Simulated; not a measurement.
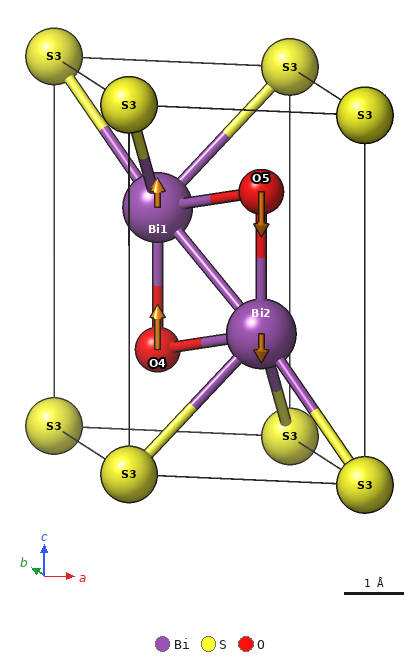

A relaxation of crystalline Bi2SO2 (built on the YAl2Si2 type) (coarse preliminary run). The starting structure is drawn; orange arrows show the displacements (the part carried along by the change of the cell is left out), at their true length.

Style: ball-and-stick. Shown: the cell of the calculation, slightly off an axis.

Case: YAl2Si2 type (P-3m1, No. 164).

Level of theory: DFT PBE, scalar-relativistic, plane waves, PAW. Settings: plane-wave cutoff 420 eV; k-point mesh 6 × 6 × 4; occupations gaussian; smearing width 0.1 eV; no spin polarisation; cell and atoms relaxed; force threshold 0.04 eV/Å; at most 70 steps.

**Which element moves most?**

Oxygen: up to 0.81 Å, against 0.53 Å for bismuth.

**What did the optimiser do to the structure, and how much energy did it gain?**

Over 9 accepted moves (11 points after the start) the energy falls by 5.777 eV per cell of the calculation. The largest force component goes from 5.1 to 0.02 eV/Å. The pressure goes from 6.65 to −0.04 GPa. At 2 points the geometry stayed and the basis and grid were re-selected for the new cell (energy shift of 6.8 meV per cell of the calculation at most each time). The largest moves relative to the cell, 0.81 Å, are those of O4 and O5. O5 goes along −c. By element the largest moves are O 0.81 Å, Bi 0.53 Å. S stays in place. Cell: a = b 4.106 → 4.001 Å (−2.6 %), c 6.442 → 6.831 Å (+6.0 %). Volume +0.7 %. Near-neighbour distances that change, for instance: Bi1–Bi2 3.014 → 3.814 Å, Bi1–S3 3.297 → 2.990 Å, Bi1–O4 2.477 → 2.349 Å, Bi1–O5 2.450 → 2.410 Å. Bond angles that change, for instance: O4–Bi1–O5 104.6° → 73.5°, Bi1–O5–Bi2 75.4° → 106.5°. The space group stays P-3m1 (No. 164). Cost: 53 s on 1 thread of Arm Neoverse V1 (shared host), peak memory 0.38 GiB.
